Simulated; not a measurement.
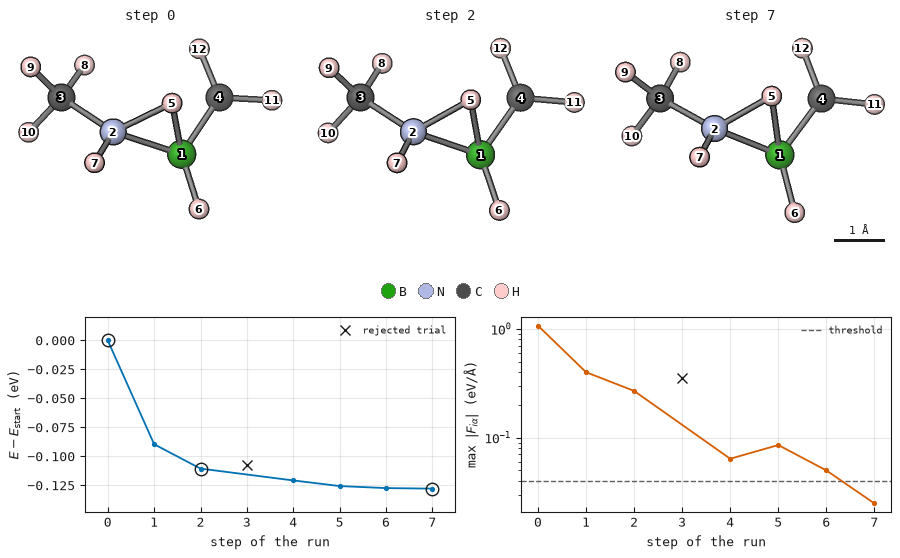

Frames of a constrained relaxation of C2H8BN, marked on the history of the run. The picture is a ball-and-stick view, seen at a tilt.

The reaction that was planned forms N2–H5 and breaks B1–N2, C4–H5 (atoms numbered from 1 in input order).

Theory: RKS PBE0-D4/def2-SVP. Set-up: held fixed: the distance between atoms 2 (N) and 5 (H), the distance between atoms 1 (B) and 2 (N), the distance between atoms 4 (C) and 5 (H), counting from 1; force threshold 0.04 eV/Å; at most 150 steps.

**Describe the path.**

H7 moves most after the best rigid fit: 0.17 Å. By element the largest moves are H 0.17 Å, B 0.08 Å, N 0.07 Å, C 0.05 Å. Near-neighbour distances that change, for instance: B1–H5 1.344 → 1.495 Å, B1–H6 1.171 → 1.208 Å, C4–H12 1.082 → 1.099 Å, C4–H11 1.080 → 1.095 Å. Bond angles that change, for instance: B1–N2–H5 54.3° → 61.2°, B1–H5–N2 72.0° → 67.3°, C4–B1–H5 72.3° → 68.0°. The energy falls by 0.128 eV in 6 accepted moves (7 points after the start). The largest force component left free by the constraints goes from 1.1 to 0.025 eV/Å. The line search rejected the trial step at point 3 of the run, counted from 0. From step 0 to 2: H11 moves most (0.09 Å), energy −0.111 eV. From step 2 to 7: H6 moves most (0.15 Å), energy −0.017 eV.

```tsv
step	E − E(0), eV	largest force component, eV/Å	note
0	0.0000	1.0714	
1	-0.0895	0.3998	
2	-0.1105	0.2689	
3	-0.1074	0.3511	rejected
4	-0.1207	0.0640	
5	-0.1256	0.0855	
6	-0.1273	0.0499	
7	-0.1278	0.0248
```

The PBE0-D4/def2-SVP run behind this (12 atoms in its input) took 25 s of wall time on 4 threads of Intel Xeon at 2.5 GHz. Command: `dft run in.yaml --threads 4 --pin off --events-out ev --progress --plain --max-ram 9574MiB`. The host was shared, so the time is rough. The program was a development build.
